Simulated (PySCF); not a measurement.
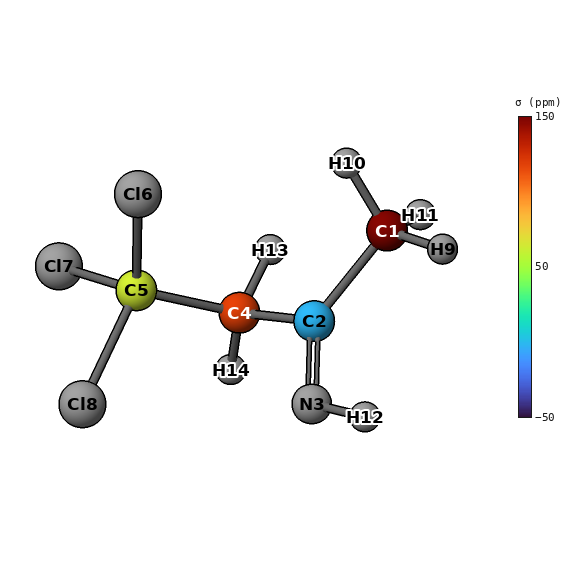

Atoms are coloured by their isotropic NMR shieldings (C only, the others grey). Geometry: a frame of a GFN2-xTB molecular-dynamics simulation, not a minimum. Properties computed with GIAO PBE0/pcSseg-1 NMR shielding, non-relativistic, gas phase (PySCF 2.14.0).

List the isotropic NMR shieldings of the C atoms.

```json
{"atom": "C1", "σ (ppm)": "147.3"}
{"atom": "C2", "σ (ppm)": "−1.8"}
{"atom": "C4", "σ (ppm)": "118.0"}
{"atom": "C5", "σ (ppm)": "63.9"}
```

The PBE0/pcSseg-1 NMR shielding run behind this (14 atoms in its input) took 20 s (wall time) on one thread of Intel Xeon 6975P-C, with a peak memory of 0.84 GiB. The host was shared with other jobs, which can slow a run.
